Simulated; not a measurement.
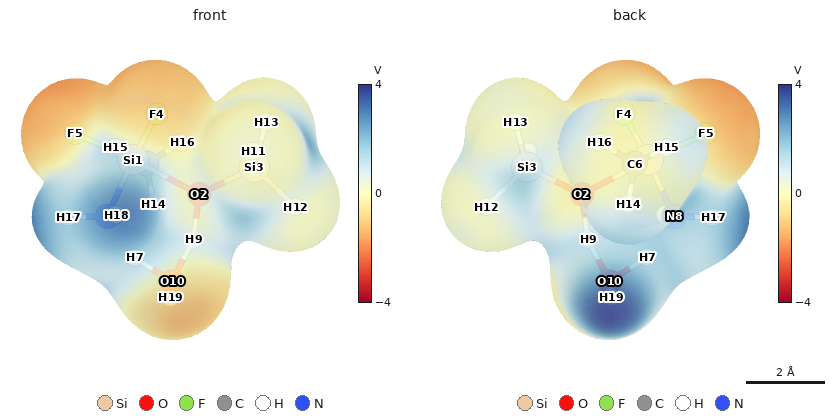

CH₁₁F₂NO₂Si₂. The molecular electrostatic potential painted on the density surface at 0.004 e/bohr³, seen from the front and from behind; red is negative and blue positive.

A transition-state structure; geometry: PBE0-D4/def2-TZVP.

The calculation used an electronic-structure code, RKS PBE0-D4/def2-TZVPP.

```yaml
atoms:
  - { symbol: Si, position_ang: [0.3808, 0.7689, 0.8563] }
  - { symbol: O, position_ang: [0.0284, -0.8584, -0.1742] }
  - { symbol: Si, position_ang: [0.8269, -2.3032, -0.0751] }
  - { symbol: F, position_ang: [1.1207, -0.2244, 1.8886] }
  - { symbol: F, position_ang: [0.5214, 2.0889, 1.8290] }
  - { symbol: C, position_ang: [1.2734, 1.4523, -0.6253] }
  - { symbol: H, position_ang: [-1.8966, 0.4679, -0.2749] }
  - { symbol: N, position_ang: [-1.4363, 0.8504, 0.9174] }
  - { symbol: H, position_ang: [-0.9205, -0.6732, -0.8594] }
  - { symbol: O, position_ang: [-1.9900, -0.2176, -1.2239] }
  - { symbol: H, position_ang: [0.4813, -3.0346, 1.1682] }
  - { symbol: H, position_ang: [0.4001, -3.1117, -1.2479] }
  - { symbol: H, position_ang: [2.2922, -2.0808, -0.1381] }
  - { symbol: H, position_ang: [0.6256, 1.4645, -1.5057] }
  - { symbol: H, position_ang: [1.6401, 2.4621, -0.4425] }
  - { symbol: H, position_ang: [2.1202, 0.8069, -0.8732] }
  - { symbol: H, position_ang: [-1.7368, 1.7415, 1.2950] }
  - { symbol: H, position_ang: [-1.8015, 0.1279, 1.5323] }
  - { symbol: H, position_ang: [-1.9293, 0.2727, -2.0467] }
```

**Describe the electrostatic potential map.**

The most negative region (about −1.7 V) lies over F5, the most positive (about +3.6 V) over H19.

Timing: the PBE0-D4/def2-TZVPP run behind this (19 atoms in its input) needed 4 s of wall time on one NVIDIA H100 GPU, with 4 threads of AMD EPYC 7R13. Launch command: `dft run in.yaml --threads 4 --pin off --events-out ev --progress --plain --max-ram 46080MiB --backend cuda --devices 0, --max-vram 37GiB`. The host and GPU were shared, and the program was a development build.
